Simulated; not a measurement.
# Molecular dynamics of ZrH₅ClO₃ (part 1 of 5)

System: ZrH₅ClO₃.
Method: RKS PBE-D4/def2-SVP.

It belongs to a series of runs on one base structure; here: dynamics from the highest image of the converged band. Figures and captions count atoms from 1; the log counts them from 0 in places.

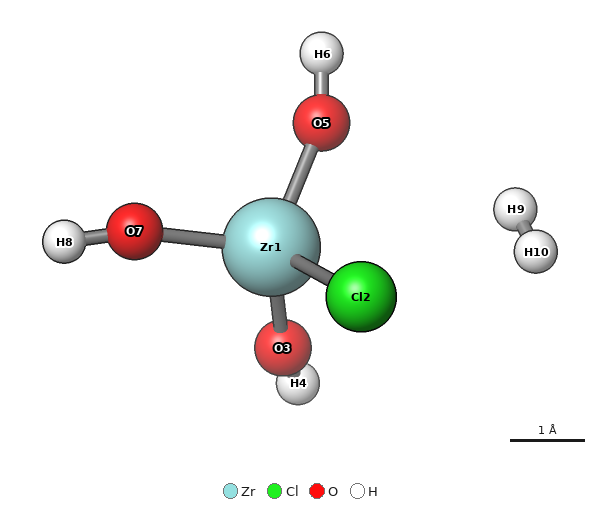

*The starting structure (ball-and-stick view, seen at a tilt; atoms are numbered from 1 in the order of the input). Sticks mark near contacts.*

Bond lengths as drawn: Cl–Zr 2.40 Å, H–H 0.77 Å, H–O 0.97 Å and O–Zr 1.92 to 1.93 Å.

Summary:

```csv
quantity,value
outcome,finished
mean temperature over the second half,134 K
trajectory,"200 steps, 100 fs"
ensemble,nve
temperature in the input,300.0 K
time step,0.5 fs
potential energy (last step),−20012.5370 eV
mean-field energy (last step),−20012.3440 eV
largest force (length of the vector) (last step),1.472 eV/Å
hardware,"4 threads of Arm Neoverse V1, 24 GiB of memory available, shared host"
wall time,5.1 min (CPU time 19 min)
peak memory,0.17 GiB
```

So short a trajectory is not equilibrated.

The input:
```yaml
crystal:
  periodic: [false, false, false]
  atoms:
    - { symbol: Zr, position_ang: [-0.144967, -0.446283, 0.220599] }
    - { symbol: Cl, position_ang: [-0.038032, -0.380968, 2.614243] }
    - { symbol: O, position_ang: [1.636715, -0.601889, -0.493481] }
    - { symbol: H, position_ang: [2.465486, -0.437018, -0.962407] }
    - { symbol: O, position_ang: [-0.999698, 1.151531, -0.446276] }
    - { symbol: H, position_ang: [-1.665191, 1.696899, -0.88776] }
    - { symbol: O, position_ang: [-1.184302, -1.982407, -0.293635] }
    - { symbol: H, position_ang: [-1.441881, -2.84946, -0.634576] }
    - { symbol: H, position_ang: [0.985001, 2.753405, 0.89822] }
    - { symbol: H, position_ang: [1.358369, 2.559591, 1.540873] }
basis:
  gaussian: { orbitals: def2-SVP }
hamiltonian:
  xc: pbe
  dispersion: d4
md:
  timestep: 0.5
  n_steps: 200
  ensemble: nve
  temperature: 300.0
  initial_velocities: maxwell_boltzmann
  seed: 9690
```

Command:
```bash
dft run input.yaml --threads 4 --pin off --max-ram 5120MiB --backend cpu --events-out ev --progress --plain --runs-dir out
```

The program's output:
```
Engine: dft, aarch64-unknown-linux-gnu
Functional definition: PBE
  parameter kappa = 0.804
  parameter beta = 0.06672455060314922
  exchange = pbe_x(kappa = kappa, mu = beta*pi^2/3)
  correlation = pbe_c(beta = beta)
1192 factors; their error is unknown
mean field evaluation 1: about -19994.5573 eV, gradient 1.0e2 eV
mean field evaluation 2: about -19748.2748 eV, gradient 3.2e2 eV
mean field evaluation 4: about -20011.5860 eV, gradient 1.8e1 eV
mean field evaluation 8: about -20012.4942 eV, gradient 2.4e-1 eV
mean field evaluation 16: about -20012.4608 eV, gradient 3.4e-4 eV
mean field -20012.46083617 eV, -735.4443707959 hartree, gradient 5.1e-5 eV, S^2 0.000000; 0 other end points of the search recorded, 0 dependent functions left out
the calculation of the forces begins
reference -20012.46092614 eV, -735.4443741023 hartree; 29, 29 occupied and 87, 87 virtual orbitals, 1192 factors
md step     0: t =     0.00 fs  T =   300.0 K  F+E_penalty+E_count = -20012.66941572 eV  E_kin = 0.310224 eV  conserved = -20012.35919172 eV  (28 SCF iters)
these checks for a lower state are left out or cut short: starts, cluster_reference, orbital_swaps, neighbouring_geometries, increment
1192 factors; their error is unknown
mean field -20012.45051438 eV, -735.4439914772 hartree, gradient 2.6e-5 eV, S^2 0.000000; 0 other end points of the search recorded, 0 dependent functions left out
the calculation of the forces begins
reference -20012.45060441 eV, -735.4439947859 hartree; 29, 29 occupied and 87, 87 virtual orbitals, 1192 factors
md step     1: t =     0.50 fs  T =   290.0 K  F+E_penalty+E_count = -20012.65866778 eV  E_kin = 0.299895 eV  conserved = -20012.35877285 eV  (28 SCF iters, 3 dispersion substeps)
[... from here on the SCF iterations and repeated set-up lines of each step are left out, up to the last step ...]
md step     2: t =     1.00 fs  T =   266.3 K  F+E_penalty+E_count = -20012.63320542 eV  E_kin = 0.275385 eV  conserved = -20012.35782057 eV  (29 SCF iters, 3 dispersion substeps)
md step     3: t =     1.50 fs  T =   242.3 K  F+E_penalty+E_count = -20012.60746405 eV  E_kin = 0.250553 eV  conserved = -20012.35691133 eV  (29 SCF iters, 3 dispersion substeps)
md step     4: t =     2.00 fs  T =   230.7 K  F+E_penalty+E_count = -20012.59522534 eV  E_kin = 0.238603 eV  conserved = -20012.35662258 eV  (29 SCF iters, 3 dispersion substeps)
md step     5: t =     2.50 fs  T =   235.9 K  F+E_penalty+E_count = -20012.60101283 eV  E_kin = 0.243955 eV  conserved = -20012.35705777 eV  (29 SCF iters, 3 dispersion substeps)
md step     6: t =     3.00 fs  T =   252.0 K  F+E_penalty+E_count = -20012.61841697 eV  E_kin = 0.260593 eV  conserved = -20012.35782356 eV  (29 SCF iters, 3 dispersion substeps)
md step     7: t =     3.50 fs  T =   268.1 K  F+E_penalty+E_count = -20012.63573560 eV  E_kin = 0.277273 eV  conserved = -20012.35846245 eV  (29 SCF iters, 3 dispersion substeps)
md step     8: t =     4.00 fs  T =   274.9 K  F+E_penalty+E_count = -20012.64296547 eV  E_kin = 0.284217 eV  conserved = -20012.35874824 eV  (29 SCF iters, 3 dispersion substeps)
md step     9: t =     4.50 fs  T =   267.9 K  F+E_penalty+E_count = -20012.63562619 eV  E_kin = 0.276984 eV  conserved = -20012.35864231 eV  (30 SCF iters, 3 dispersion substeps)
md step    10: t =     5.00 fs  T =   248.9 K  F+E_penalty+E_count = -20012.61555691 eV  E_kin = 0.257377 eV  conserved = -20012.35817973 eV  (30 SCF iters, 3 dispersion substeps)
md step    11: t =     5.50 fs  T =   225.0 K  F+E_penalty+E_count = -20012.59018640 eV  E_kin = 0.232696 eV  conserved = -20012.35749078 eV  (29 SCF iters, 3 dispersion substeps)
md step    12: t =     6.00 fs  T =   206.4 K  F+E_penalty+E_count = -20012.57026963 eV  E_kin = 0.213387 eV  conserved = -20012.35688250 eV  (30 SCF iters, 3 dispersion substeps)
md step    13: t =     6.50 fs  T =   201.5 K  F+E_penalty+E_count = -20012.56514558 eV  E_kin = 0.208387 eV  conserved = -20012.35675815 eV  (30 SCF iters, 3 dispersion substeps)
md step    14: t =     7.00 fs  T =   212.2 K  F+E_penalty+E_count = -20012.57668535 eV  E_kin = 0.219383 eV  conserved = -20012.35730209 eV  (30 SCF iters, 3 dispersion substeps)
md step    15: t =     7.50 fs  T =   230.5 K  F+E_penalty+E_count = -20012.59657132 eV  E_kin = 0.238345 eV  conserved = -20012.35822632 eV  (30 SCF iters, 3 dispersion substeps)
md step    16: t =     8.00 fs  T =   243.5 K  F+E_penalty+E_count = -20012.61071254 eV  E_kin = 0.251797 eV  conserved = -20012.35891599 eV  (30 SCF iters, 3 dispersion substeps)
md step    17: t =     8.50 fs  T =   241.4 K  F+E_penalty+E_count = -20012.60856033 eV  E_kin = 0.249673 eV  conserved = -20012.35888757 eV  (30 SCF iters, 3 dispersion substeps)
md step    18: t =     9.00 fs  T =   224.5 K  F+E_penalty+E_count = -20012.59035784 eV  E_kin = 0.232176 eV  conserved = -20012.35818190 eV  (29 SCF iters, 3 dispersion substeps)
md step    19: t =     9.50 fs  T =   202.3 K  F+E_penalty+E_count = -20012.56651163 eV  E_kin = 0.209158 eV  conserved = -20012.35735331 eV  (31 SCF iters, 3 dispersion substeps)
md step    20: t =    10.00 fs  T =   186.1 K  F+E_penalty+E_count = -20012.54941991 eV  E_kin = 0.192437 eV  conserved = -20012.35698253 eV  (31 SCF iters, 3 dispersion substeps)
md step    21: t =    10.50 fs  T =   181.6 K  F+E_penalty+E_count = -20012.54490521 eV  E_kin = 0.187741 eV  conserved = -20012.35716469 eV  (32 SCF iters, 3 dispersion substeps)
md step    22: t =    11.00 fs  T =   186.6 K  F+E_penalty+E_count = -20012.55052019 eV  E_kin = 0.192949 eV  conserved = -20012.35757106 eV  (30 SCF iters, 3 dispersion substeps)
md step    23: t =    11.50 fs  T =   195.5 K  F+E_penalty+E_count = -20012.56009281 eV  E_kin = 0.202194 eV  conserved = -20012.35789850 eV  (30 SCF iters, 3 dispersion substeps)
md step    24: t =    12.00 fs  T =   203.3 K  F+E_penalty+E_count = -20012.56832926 eV  E_kin = 0.210246 eV  conserved = -20012.35808362 eV  (31 SCF iters, 3 dispersion substeps)
md step    25: t =    12.50 fs  T =   206.9 K  F+E_penalty+E_count = -20012.57211968 eV  E_kin = 0.213942 eV  conserved = -20012.35817736 eV  (30 SCF iters, 3 dispersion substeps)
md step    26: t =    13.00 fs  T =   204.8 K  F+E_penalty+E_count = -20012.56998851 eV  E_kin = 0.211813 eV  conserved = -20012.35817530 eV  (30 SCF iters, 3 dispersion substeps)
md step    27: t =    13.50 fs  T =   197.4 K  F+E_penalty+E_count = -20012.56214911 eV  E_kin = 0.204149 eV  conserved = -20012.35800026 eV  (32 SCF iters, 3 dispersion substeps)
md step    28: t =    14.00 fs  T =   187.6 K  F+E_penalty+E_count = -20012.55158691 eV  E_kin = 0.193948 eV  conserved = -20012.35763905 eV  (32 SCF iters, 3 dispersion substeps)
md step    29: t =    14.50 fs  T =   180.7 K  F+E_penalty+E_count = -20012.54410656 eV  E_kin = 0.186828 eV  conserved = -20012.35727895 eV  (31 SCF iters, 3 dispersion substeps)
md step    30: t =    15.00 fs  T =   181.9 K  F+E_penalty+E_count = -20012.54529118 eV  E_kin = 0.188059 eV  conserved = -20012.35723229 eV  (31 SCF iters, 3 dispersion substeps)
md step    31: t =    15.50 fs  T =   191.6 K  F+E_penalty+E_count = -20012.55580430 eV  E_kin = 0.198176 eV  conserved = -20012.35762803 eV  (31 SCF iters, 3 dispersion substeps)
md step    32: t =    16.00 fs  T =   204.6 K  F+E_penalty+E_count = -20012.56971398 eV  E_kin = 0.211526 eV  conserved = -20012.35818842 eV  (30 SCF iters, 3 dispersion substeps)
md step    33: t =    16.50 fs  T =   213.0 K  F+E_penalty+E_count = -20012.57872865 eV  E_kin = 0.220290 eV  conserved = -20012.35843910 eV  (30 SCF iters, 3 dispersion substeps)
md step    34: t =    17.00 fs  T =   213.5 K  F+E_penalty+E_count = -20012.57902695 eV  E_kin = 0.220813 eV  conserved = -20012.35821364 eV  (32 SCF iters, 3 dispersion substeps)
md step    35: t =    17.50 fs  T =   208.7 K  F+E_penalty+E_count = -20012.57362336 eV  E_kin = 0.215790 eV  conserved = -20012.35783307 eV  (31 SCF iters, 3 dispersion substeps)
md step    36: t =    18.00 fs  T =   203.3 K  F+E_penalty+E_count = -20012.56789228 eV  E_kin = 0.210211 eV  conserved = -20012.35768161 eV  (31 SCF iters, 3 dispersion substeps)
md step    37: t =    18.50 fs  T =   199.6 K  F+E_penalty+E_count = -20012.56413581 eV  E_kin = 0.206379 eV  conserved = -20012.35775690 eV  (31 SCF iters, 3 dispersion substeps)
md step    38: t =    19.00 fs  T =   196.9 K  F+E_penalty+E_count = -20012.56140522 eV  E_kin = 0.203602 eV  conserved = -20012.35780292 eV  (31 SCF iters, 3 dispersion substeps)
md step    39: t =    19.50 fs  T =   194.7 K  F+E_penalty+E_count = -20012.55900037 eV  E_kin = 0.201300 eV  conserved = -20012.35770056 eV  (30 SCF iters, 3 dispersion substeps)
md step    40: t =    20.00 fs  T =   194.1 K  F+E_penalty+E_count = -20012.55826954 eV  E_kin = 0.200706 eV  conserved = -20012.35756390 eV  (31 SCF iters, 3 dispersion substeps)
md step    41: t =    20.50 fs  T =   196.8 K  F+E_penalty+E_count = -20012.56107465 eV  E_kin = 0.203512 eV  conserved = -20012.35756266 eV  (31 SCF iters, 3 dispersion substeps)
md step    42: t =    21.00 fs  T =   202.6 K  F+E_penalty+E_count = -20012.56728312 eV  E_kin = 0.209533 eV  conserved = -20012.35775049 eV  (31 SCF iters, 3 dispersion substeps)
md step    43: t =    21.50 fs  T =   208.8 K  F+E_penalty+E_count = -20012.57396162 eV  E_kin = 0.215938 eV  conserved = -20012.35802409 eV  (32 SCF iters, 3 dispersion substeps)
md step    44: t =    22.00 fs  T =   211.6 K  F+E_penalty+E_count = -20012.57705252 eV  E_kin = 0.218850 eV  conserved = -20012.35820255 eV  (32 SCF iters, 3 dispersion substeps)
md step    45: t =    22.50 fs  T =   208.9 K  F+E_penalty+E_count = -20012.57414513 eV  E_kin = 0.215983 eV  conserved = -20012.35816228 eV  (31 SCF iters, 3 dispersion substeps)
md step    46: t =    23.00 fs  T =   201.4 K  F+E_penalty+E_count = -20012.56616494 eV  E_kin = 0.208229 eV  conserved = -20012.35793557 eV  (30 SCF iters, 3 dispersion substeps)
md step    47: t =    23.50 fs  T =   192.5 K  F+E_penalty+E_count = -20012.55674840 eV  E_kin = 0.199060 eV  conserved = -20012.35768849 eV  (30 SCF iters, 3 dispersion substeps)
md step    48: t =    24.00 fs  T =   186.0 K  F+E_penalty+E_count = -20012.54985338 eV  E_kin = 0.192294 eV  conserved = -20012.35755958 eV  (29 SCF iters, 3 dispersion substeps)
md step    49: t =    24.50 fs  T =   183.9 K  F+E_penalty+E_count = -20012.54773237 eV  E_kin = 0.190180 eV  conserved = -20012.35755269 eV  (30 SCF iters, 3 dispersion substeps)
md step    50: t =    25.00 fs  T =   186.6 K  F+E_penalty+E_count = -20012.55063579 eV  E_kin = 0.192986 eV  conserved = -20012.35764939 eV  (31 SCF iters, 3 dispersion substeps)
md step    51: t =    25.50 fs  T =   192.4 K  F+E_penalty+E_count = -20012.55685600 eV  E_kin = 0.198948 eV  conserved = -20012.35790827 eV  (31 SCF iters, 3 dispersion substeps)
md step    52: t =    26.00 fs  T =   197.1 K  F+E_penalty+E_count = -20012.56208234 eV  E_kin = 0.203805 eV  conserved = -20012.35827717 eV  (31 SCF iters, 3 dispersion substeps)
md step    53: t =    26.50 fs  T =   195.3 K  F+E_penalty+E_count = -20012.56048924 eV  E_kin = 0.202005 eV  conserved = -20012.35848460 eV  (31 SCF iters, 3 dispersion substeps)
md step    54: t =    27.00 fs  T =   184.2 K  F+E_penalty+E_count = -20012.54876761 eV  E_kin = 0.190461 eV  conserved = -20012.35830644 eV  (30 SCF iters, 3 dispersion substeps)
md step    55: t =    27.50 fs  T =   166.0 K  F+E_penalty+E_count = -20012.52943440 eV  E_kin = 0.171623 eV  conserved = -20012.35781128 eV  (30 SCF iters, 3 dispersion substeps)
md step    56: t =    28.00 fs  T =   147.6 K  F+E_penalty+E_count = -20012.50989013 eV  E_kin = 0.152604 eV  conserved = -20012.35728600 eV  (30 SCF iters, 3 dispersion substeps)
md step    57: t =    28.50 fs  T =   136.5 K  F+E_penalty+E_count = -20012.49811808 eV  E_kin = 0.141109 eV  conserved = -20012.35700947 eV  (30 SCF iters, 3 dispersion substeps)
md step    58: t =    29.00 fs  T =   136.5 K  F+E_penalty+E_count = -20012.49829787 eV  E_kin = 0.141186 eV  conserved = -20012.35711162 eV  (30 SCF iters, 3 dispersion substeps)
md step    59: t =    29.50 fs  T =   146.2 K  F+E_penalty+E_count = -20012.50874525 eV  E_kin = 0.151198 eV  conserved = -20012.35754741 eV  (31 SCF iters, 3 dispersion substeps)
md step    60: t =    30.00 fs  T =   159.2 K  F+E_penalty+E_count = -20012.52271918 eV  E_kin = 0.164583 eV  conserved = -20012.35813664 eV  (31 SCF iters, 3 dispersion substeps)
md step    61: t =    30.50 fs  T =   167.0 K  F+E_penalty+E_count = -20012.53130974 eV  E_kin = 0.172693 eV  conserved = -20012.35861638 eV  (30 SCF iters, 3 dispersion substeps)
md step    62: t =    31.00 fs  T =   163.2 K  F+E_penalty+E_count = -20012.52747686 eV  E_kin = 0.168760 eV  conserved = -20012.35871685 eV  (31 SCF iters, 3 dispersion substeps)
md step    63: t =    31.50 fs  T =   146.8 K  F+E_penalty+E_count = -20012.51012546 eV  E_kin = 0.151822 eV  conserved = -20012.35830328 eV  (30 SCF iters, 3 dispersion substeps)
md step    64: t =    32.00 fs  T =   124.3 K  F+E_penalty+E_count = -20012.48604733 eV  E_kin = 0.128521 eV  conserved = -20012.35752616 eV  (30 SCF iters, 3 dispersion substeps)
md step    65: t =    32.50 fs  T =   106.9 K  F+E_penalty+E_count = -20012.46741220 eV  E_kin = 0.110575 eV  conserved = -20012.35683717 eV  (30 SCF iters, 3 dispersion substeps)
md step    66: t =    33.00 fs  T =   104.5 K  F+E_penalty+E_count = -20012.46476099 eV  E_kin = 0.108014 eV  conserved = -20012.35674718 eV  (32 SCF iters, 3 dispersion substeps)
md step    67: t =    33.50 fs  T =   117.9 K  F+E_penalty+E_count = -20012.47935346 eV  E_kin = 0.121952 eV  conserved = -20012.35740150 eV  (32 SCF iters, 3 dispersion substeps)
md step    68: t =    34.00 fs  T =   138.1 K  F+E_penalty+E_count = -20012.50114652 eV  E_kin = 0.142783 eV  conserved = -20012.35836335 eV  (32 SCF iters, 3 dispersion substeps)
md step    69: t =    34.50 fs  T =   151.2 K  F+E_penalty+E_count = -20012.51532150 eV  E_kin = 0.156362 eV  conserved = -20012.35895978 eV  (31 SCF iters, 3 dispersion substeps)
md step    70: t =    35.00 fs  T =   148.4 K  F+E_penalty+E_count = -20012.51233932 eV  E_kin = 0.153490 eV  conserved = -20012.35884917 eV  (31 SCF iters, 3 dispersion substeps)
md step    71: t =    35.50 fs  T =   130.7 K  F+E_penalty+E_count = -20012.49335556 eV  E_kin = 0.135168 eV  conserved = -20012.35818762 eV  (32 SCF iters, 3 dispersion substeps)
md step    72: t =    36.00 fs  T =   107.2 K  F+E_penalty+E_count = -20012.46819409 eV  E_kin = 0.110809 eV  conserved = -20012.35738473 eV  (32 SCF iters, 3 dispersion substeps)
md step    73: t =    36.50 fs  T =    89.3 K  F+E_penalty+E_count = -20012.44915417 eV  E_kin = 0.092340 eV  conserved = -20012.35681416 eV  (31 SCF iters, 3 dispersion substeps)
md step    74: t =    37.00 fs  T =    85.5 K  F+E_penalty+E_count = -20012.44505970 eV  E_kin = 0.088378 eV  conserved = -20012.35668149 eV  (31 SCF iters, 3 dispersion substeps)
md step    75: t =    37.50 fs  T =    97.6 K  F+E_penalty+E_count = -20012.45792617 eV  E_kin = 0.100906 eV  conserved = -20012.35702065 eV  (31 SCF iters, 3 dispersion substeps)
md step    76: t =    38.00 fs  T =   120.6 K  F+E_penalty+E_count = -20012.48245421 eV  E_kin = 0.124732 eV  conserved = -20012.35772261 eV  (31 SCF iters, 3 dispersion substeps)
md step    77: t =    38.50 fs  T =   144.4 K  F+E_penalty+E_count = -20012.50780766 eV  E_kin = 0.149274 eV  conserved = -20012.35853320 eV  (32 SCF iters, 3 dispersion substeps)
md step    78: t =    39.00 fs  T =   157.2 K  F+E_penalty+E_count = -20012.52165978 eV  E_kin = 0.162590 eV  conserved = -20012.35906964 eV  (31 SCF iters, 3 dispersion substeps)
md step    79: t =    39.50 fs  T =   152.1 K  F+E_penalty+E_count = -20012.51622787 eV  E_kin = 0.157276 eV  conserved = -20012.35895148 eV  (30 SCF iters, 3 dispersion substeps)
md step    80: t =    40.00 fs  T =   131.4 K  F+E_penalty+E_count = -20012.49399243 eV  E_kin = 0.135906 eV  conserved = -20012.35808689 eV  (32 SCF iters, 3 dispersion substeps)
md step    81: t =    40.50 fs  T =   108.0 K  F+E_penalty+E_count = -20012.46863797 eV  E_kin = 0.111699 eV  conserved = -20012.35693877 eV  (29 SCF iters, 3 dispersion substeps)
md step    82: t =    41.00 fs  T =    98.0 K  F+E_penalty+E_count = -20012.45769869 eV  E_kin = 0.101350 eV  conserved = -20012.35634840 eV  (30 SCF iters, 3 dispersion substeps)
md step    83: t =    41.50 fs  T =   109.5 K  F+E_penalty+E_count = -20012.47004248 eV  E_kin = 0.113230 eV  conserved = -20012.35681249 eV  (32 SCF iters, 3 dispersion substeps)
md step    84: t =    42.00 fs  T =   136.1 K  F+E_penalty+E_count = -20012.49868486 eV  E_kin = 0.140728 eV  conserved = -20012.35795707 eV  (32 SCF iters, 3 dispersion substeps)
md step    85: t =    42.50 fs  T =   161.8 K  F+E_penalty+E_count = -20012.52621192 eV  E_kin = 0.167288 eV  conserved = -20012.35892411 eV  (31 SCF iters, 3 dispersion substeps)
md step    86: t =    43.00 fs  T =   172.4 K  F+E_penalty+E_count = -20012.53745531 eV  E_kin = 0.178305 eV  conserved = -20012.35915035 eV  (31 SCF iters, 3 dispersion substeps)
md step    87: t =    43.50 fs  T =   164.0 K  F+E_penalty+E_count = -20012.52827053 eV  E_kin = 0.169608 eV  conserved = -20012.35866249 eV  (31 SCF iters, 3 dispersion substeps)
md step    88: t =    44.00 fs  T =   142.9 K  F+E_penalty+E_count = -20012.50562397 eV  E_kin = 0.147783 eV  conserved = -20012.35784126 eV  (31 SCF iters, 3 dispersion substeps)
md step    89: t =    44.50 fs  T =   120.7 K  F+E_penalty+E_count = -20012.48195616 eV  E_kin = 0.124857 eV  conserved = -20012.35709929 eV  (31 SCF iters, 3 dispersion substeps)
md step    90: t =    45.00 fs  T =   108.3 K  F+E_penalty+E_count = -20012.46870825 eV  E_kin = 0.111994 eV  conserved = -20012.35671461 eV  (31 SCF iters, 3 dispersion substeps)
md step    91: t =    45.50 fs  T =   111.3 K  F+E_penalty+E_count = -20012.47187133 eV  E_kin = 0.115064 eV  conserved = -20012.35680735 eV  (30 SCF iters, 3 dispersion substeps)
md step    92: t =    46.00 fs  T =   128.3 K  F+E_penalty+E_count = -20012.49003989 eV  E_kin = 0.132689 eV  conserved = -20012.35735045 eV  (30 SCF iters, 3 dispersion substeps)
md step    93: t =    46.50 fs  T =   151.5 K  F+E_penalty+E_count = -20012.51480049 eV  E_kin = 0.156647 eV  conserved = -20012.35815396 eV  (29 SCF iters, 3 dispersion substeps)
md step    94: t =    47.00 fs  T =   169.2 K  F+E_penalty+E_count = -20012.53379758 eV  E_kin = 0.174935 eV  conserved = -20012.35886295 eV  (30 SCF iters, 3 dispersion substeps)
md step    95: t =    47.50 fs  T =   171.5 K  F+E_penalty+E_count = -20012.53642657 eV  E_kin = 0.177366 eV  conserved = -20012.35906047 eV  (30 SCF iters, 3 dispersion substeps)
md step    96: t =    48.00 fs  T =   156.3 K  F+E_penalty+E_count = -20012.52020148 eV  E_kin = 0.161667 eV  conserved = -20012.35853411 eV  (31 SCF iters, 3 dispersion substeps)
md step    97: t =    48.50 fs  T =   131.6 K  F+E_penalty+E_count = -20012.49365766 eV  E_kin = 0.136106 eV  conserved = -20012.35755185 eV  (31 SCF iters, 3 dispersion substeps)
md step    98: t =    49.00 fs  T =   111.4 K  F+E_penalty+E_count = -20012.47198173 eV  E_kin = 0.115196 eV  conserved = -20012.35678543 eV  (31 SCF iters, 3 dispersion substeps)
md step    99: t =    49.50 fs  T =   106.5 K  F+E_penalty+E_count = -20012.46692144 eV  E_kin = 0.110154 eV  conserved = -20012.35676719 eV  (31 SCF iters, 3 dispersion substeps)
```
